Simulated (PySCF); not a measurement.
## C₅H₄F₂O₃: NMR shielding calculation

C₅H₄F₂O₃, SMILES O=C1OCC=C1OC(F)F, computed with GIAO BP86/ANO-RCC-VDZP NMR shielding, non-relativistic, gas phase (PySCF 2.14.0).

The geometry comes from this level: GFN2-xTB. It belongs to a series of runs on one base structure; here: BP86/ANO-RCC-VDZP; grid level 1; guess vsap. Figures and captions count atoms from 1; the log counts them from 0 in places.

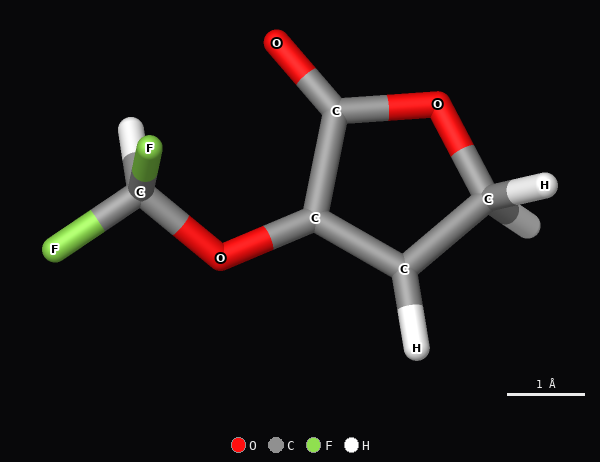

Fig. 1: The structure (stick view, seen at a tilt).

## Key numbers

| quantity | value |
| --- | --- |
| outcome | converged |
| total energy | −618.484725 hartree |
| HOMO | −6.77 eV |
| LUMO | −2.55 eV |
| dipole moment | 4.52 D |
| isotropic shielding, O | −40.3 to 169.9 ppm |
| isotropic shielding, C | 24.7 to 117.6 ppm |
| isotropic shielding, F | 260.9 to 279.9 ppm |
| isotropic shielding, H | 22.8 to 26.7 ppm |
| hardware | 1 CPU thread, shared host |
| wall time | 1.8 min |
| peak memory | 0.66 GiB |

## Notes

Settings chosen away from the usual ones: BP86/ANO-RCC-VDZP; grid level 1; guess vsap.

## The input
```
{"job": {"kind": "nmr", "xc": "BP86", "basis": "ANO-RCC-VDZP", "pop": false, "scf": {"guess": "vsap"}, "grid": 1}, "charge": 0, "multiplicity": 1}
O      0.557536     1.890810     0.791857
C     -0.237619     1.050933     0.473845
O     -1.567280     1.232202     0.499960
C     -2.246485     0.055104     0.105365
C     -1.174275    -0.933741    -0.196694
C      0.009490    -0.349635     0.010964
O      1.224557    -0.944952    -0.137031
C      2.341598    -0.158215    -0.212620
F      3.392950    -0.979346    -0.112702
F      2.422792     0.424856    -1.430796
H     -2.903207    -0.263982     0.922672
H     -2.868841     0.281049    -0.767717
H     -1.369871    -1.936447    -0.520494
H      2.417977     0.630891     0.551224
```

The first line tells a small driver script what to run in PySCF; the rest is the geometry in Å.

Run as:
```bash
OMP_NUM_THREADS=1 python <driver script> task.json out
```

## What the program printed
```
final grid: 61928 points
cycle   1  E = -613.9866411190  dE =  3.405e+00  |g| = 3.899e+00  |ddm| = 1.045e+01
cycle   2  E = -581.6839389959  dE =  3.230e+01  |g| = 1.070e+01  |ddm| = 1.449e+01
cycle   3  E = -615.2805548482  dE = -3.360e+01  |g| = 3.620e+00  |ddm| = 1.028e+01
cycle   4  E = -617.6137688471  dE = -2.333e+00  |g| = 1.868e+00  |ddm| = 5.146e+00
cycle   5  E = -618.1492793334  dE = -5.355e-01  |g| = 1.255e+00  |ddm| = 2.846e+00
cycle   6  E = -618.4183787262  dE = -2.691e-01  |g| = 5.310e-01  |ddm| = 1.659e+00
cycle   7  E = -618.4708010240  dE = -5.242e-02  |g| = 2.474e-01  |ddm| = 7.339e-01
cycle   8  E = -618.4839092418  dE = -1.311e-02  |g| = 6.367e-02  |ddm| = 2.863e-01
cycle   9  E = -618.4845973383  dE = -6.881e-04  |g| = 2.525e-02  |ddm| = 6.327e-02
cycle  10  E = -618.4847059335  dE = -1.086e-04  |g| = 9.033e-03  |ddm| = 2.731e-02
cycle  11  E = -618.4847225338  dE = -1.660e-05  |g| = 3.858e-03  |ddm| = 1.169e-02
cycle  12  E = -618.4847253865  dE = -2.853e-06  |g| = 5.783e-04  |ddm| = 3.849e-03
cycle  13  E = -618.4847254226  dE = -3.613e-08  |g| = 4.035e-04  |ddm| = 7.037e-04
cycle  14  E = -618.4847254524  dE = -2.974e-08  |g| = 7.887e-05  |ddm| = 3.386e-04
cycle  15  E = -618.4847254511  dE =  1.294e-09  |g| = 1.134e-04  |ddm| = 1.538e-04
cycle  16  E = -618.4847254536  dE = -2.490e-09  |g| = 1.798e-05  |ddm| = 1.044e-04
cycle  17  E = -618.4847254536  dE = -4.798e-11  |g| = 1.038e-05  |ddm| = 2.323e-05
converged SCF energy = -618.4847254536

GIAO shielding tensors (ppm)
atom      isotropic    diamagn.    paramagn.     s11        s22        s33       span
  0 O      -40.265     402.523    -442.788   -268.799   -147.654    295.658    564.457
  1 C       24.718     257.377    -232.660    -56.196     53.926     76.423    132.619
  2 O      120.175     393.514    -273.340    -73.382    204.348    229.558    302.940
  3 C      117.579     245.073    -127.493     98.001    103.399    151.337     53.336
  4 C       61.537     254.507    -192.970    -25.002     56.889    152.725    177.727
  5 C       42.452     258.040    -215.589    -42.141     68.799    100.697    142.838
  6 O      169.873     393.065    -223.193    127.499    152.248    229.871    102.372
  7 C       63.027     242.128    -179.100     40.137     65.262     83.682     43.545
  8 F      279.860     464.644    -184.784    193.026    306.906    339.648    146.622
  9 F      260.949     471.054    -210.105    181.050    263.325    338.472    157.422
 10 H       26.749      28.766      -2.017     23.101     25.622     31.523      8.422
 11 H       26.749      29.266      -2.517     23.309     25.574     31.364      8.055
 12 H       24.950      33.092      -8.142     22.862     24.763     27.226      4.365
 13 H       22.803      31.365      -8.563     17.856     23.248     27.303      9.447
```

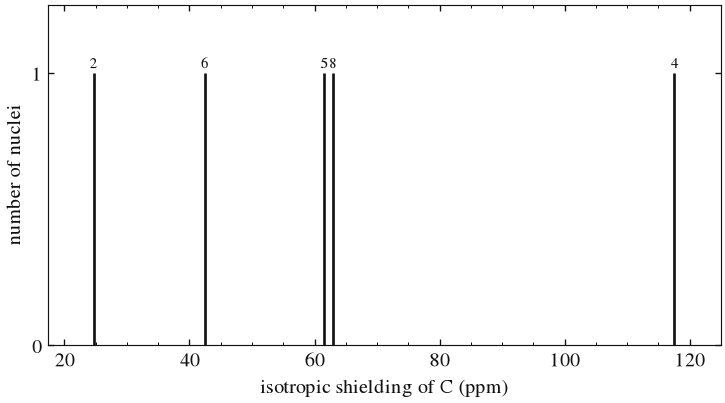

Fig. 2: Isotropic shieldings of the carbon nuclei in this fixed geometry, labelled by atom number; shielding grows to the right, so chemical shift grows to the left. The least shielded is C2 (24.7 ppm), the most shielded C4 (117.6 ppm).

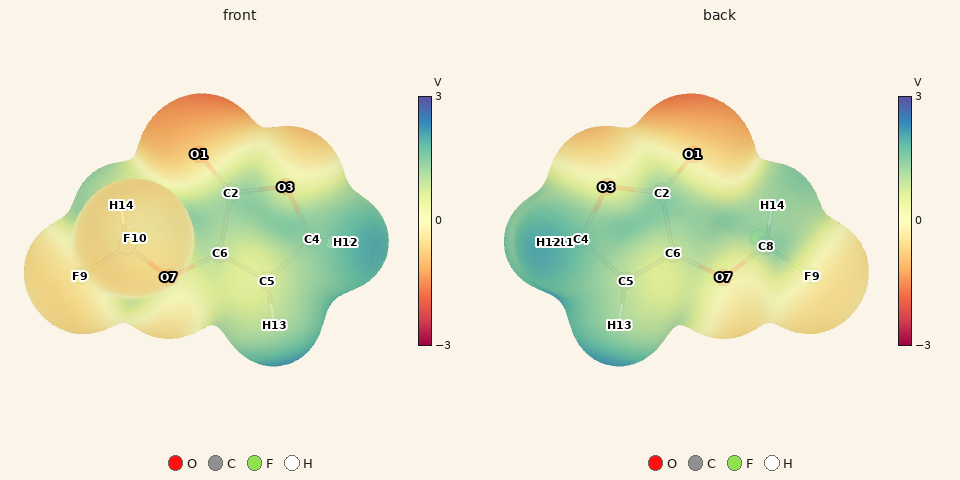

Fig. 3: The molecular electrostatic potential painted on the density surface at 0.004 e/bohr³, seen at a tilt and from behind; the colour scale runs from red (negative) to blue (positive).

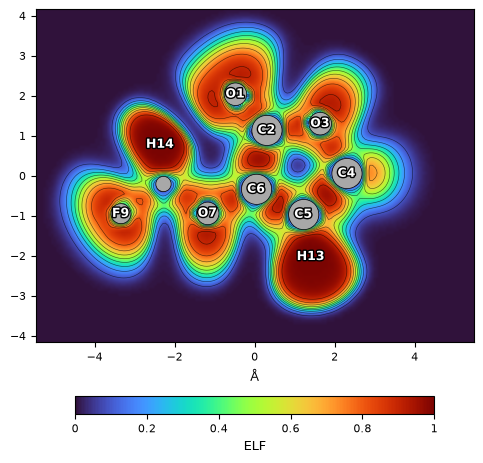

Fig. 4: ELF on the plane of atoms C4, C5 and C6. Grey discs, where drawn, cover atomic cores. Atoms in the plane: O, C, F and H. C–O (1.20 Å): the ELF peaks at about 0.85 between the atoms; a double or triple bond. C–C (1.34 Å): the ELF peaks at about 0.95 between the atoms; a double or triple bond. C–O (1.34 Å): the ELF peaks at about 0.90 between the atoms, which marks a shared but strongly polarised pair. C–C (1.49 Å): the ELF peaks at about 0.95 between the atoms, which marks a shared electron pair.

Hardware used: one thread of Arm Neoverse V2. The machine was shared with other jobs.
